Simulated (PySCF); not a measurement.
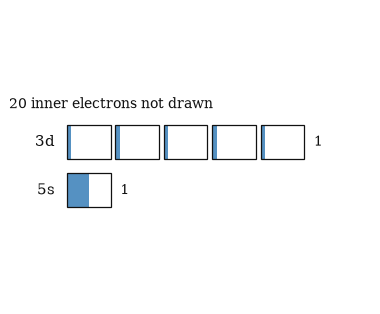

Figure 1. The outer shells of the nominal configuration: a box for each of the 2l + 1 orbitals, shaded by the share of the shell that is filled, with the electron count at the right.

## Atomic calculation for Ti

System: Ti, configuration 1s2 2s2 2p6 3s2 3p6 3d1 4s2 5s1, multiplicity 3.
Method: unrestricted BHandHLYP, def2-QZVPPD, non-relativistic, point nucleus (PySCF).

### The input
```python
from pyscf import gto, scf, dft, mp, cc
import basis_set_exchange as bse
mol = gto.M(atom="Ti 0 0 0", charge=0, spin=2, symmetry="D2h",
            basis=gto.basis.parse(bse.get_basis("def2-QZVPPD", elements=["Ti"], fmt="nwchem")))
mf = dft.UKS(mol, xc="BHANDHLYP")
mf.irrep_nelec = {'Ag': (5, 4), 'B1g': (1, 0), 'B1u': (2, 2), 'B2u': (2, 2), 'B3u': (2, 2)}
mf.kernel()
```

The script is an equivalent of what the driver set up; the driver started from orbitals of its own, so the log can be shorter than this script's would be, and it computed the properties (radii, ⟨L²⟩, response) afterwards. It held the occupations shell by shell, which the script's counts by irreducible representation don't always enforce.

### Output (extracts)
```
damping factor = 0
level_shift factor = 0
DIIS = <class 'pyscf.scf.diis.CDIIS'>
diis_start_cycle = 1
diis_space = 10
diis_damp = 0
SCF conv_tol = 1e-09
SCF conv_tol_grad = None
number electrons alpha = 12  beta = 10
XC functionals = BHANDHLYP
    A. D. Becke.,  J. Chem. Phys. 98, 1372 (1993)
    Defined through Gaussian implementation.
cycle= 1 E= -849.059389369269  delta_E= -0.00653  |g|= 0.0191  |ddm|= 1.12
cycle= 2 E= -849.06439843333  delta_E= -0.00501  |g|= 0.0278  |ddm|= 0.266
cycle= 3 E= -849.065089231459  delta_E= -0.000691  |g|= 0.0297  |ddm|= 0.0171
cycle= 4 E= -849.061636899556  delta_E= 0.00345  |g|= 0.0264  |ddm|= 0.248
cycle= 5 E= -849.06301596858  delta_E= -0.00138  |g|= 0.0318  |ddm|= 0.0641
cycle= 6 E= -849.058478269073  delta_E= 0.00454  |g|= 0.0284  |ddm|= 0.299
cycle= 7 E= -849.059081070896  delta_E= -0.000603  |g|= 0.018  |ddm|= 0.138
cycle= 8 E= -849.05882115151  delta_E= 0.00026  |g|= 0.00367  |ddm|= 0.203
cycle= 9 E= -849.058797033837  delta_E= 2.41e-05  |g|= 0.000719  |ddm|= 0.036
cycle= 10 E= -849.058796909928  delta_E= 1.24e-07  |g|= 0.000156  |ddm|= 0.00918
cycle= 11 E= -849.058796940172  delta_E= -3.02e-08  |g|= 3.61e-05  |ddm|= 0.00328
cycle= 12 E= -849.058796958371  delta_E= -1.82e-08  |g|= 2.48e-05  |ddm|= 0.00292
cycle= 13 E= -849.05879695936  delta_E= -9.89e-10  |g|= 5.16e-06  |ddm|= 0.00111
converged SCF energy = -849.05879695936  <S^2> = 2.0017238  2S+1 = 3.001149
```

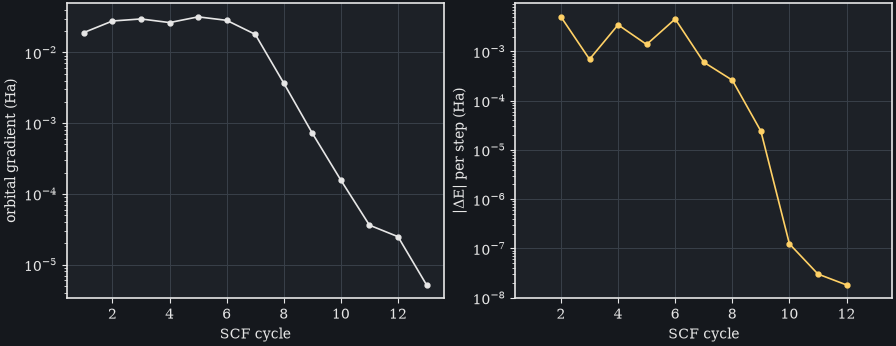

Figure 2. Convergence: orbital gradient and change of the energy from step to step (the smallest changes aren't drawn) against the SCF cycle. The residual falls almost steadily, with no more than small rises or pauses. It goes from 0.019 to 5.2×10⁻⁶ in 13 steps.

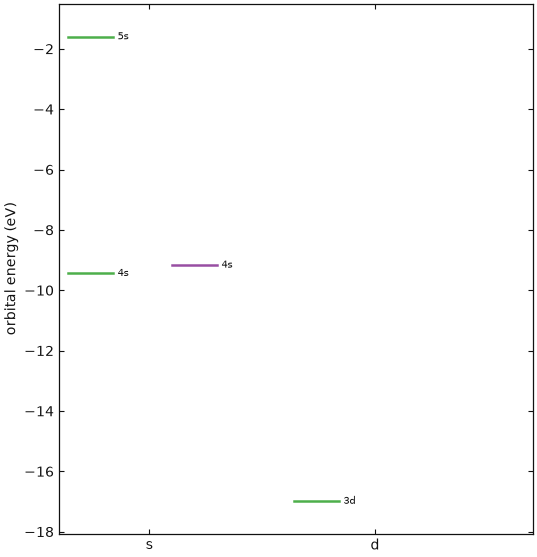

Figure 3. Orbital energies of the mean field, from the top down to −17.0 eV, by angular momentum, α spin at the left of each column and β at the right; ×n counts the orbitals under one label. Empty levels that the record names by l alone aren't drawn. The highest filled orbital is 5s α at −1.59 eV, the lowest empty one d α at −8.24 eV.

### Results in brief

| quantity | value |
| --- | --- |
| outcome | converged |
| total energy | −849.058797 hartree |
| kinetic energy | 847.708640 hartree |
| ⟨S²⟩ | 2.002 |
| ⟨L²⟩ | 6.01 |
| SCF iterations | 13 |
| hardware | 1 CPU thread, shared host |
| CPU time | 3.6 s (integrals apart) |

### Remarks

The driver held the occupations shell by shell, and empty d and p levels lie below the filled 5s. The script shown fixes the counts by irreducible representation only, so by itself it can fall to another configuration. This is not the ground configuration of the species.
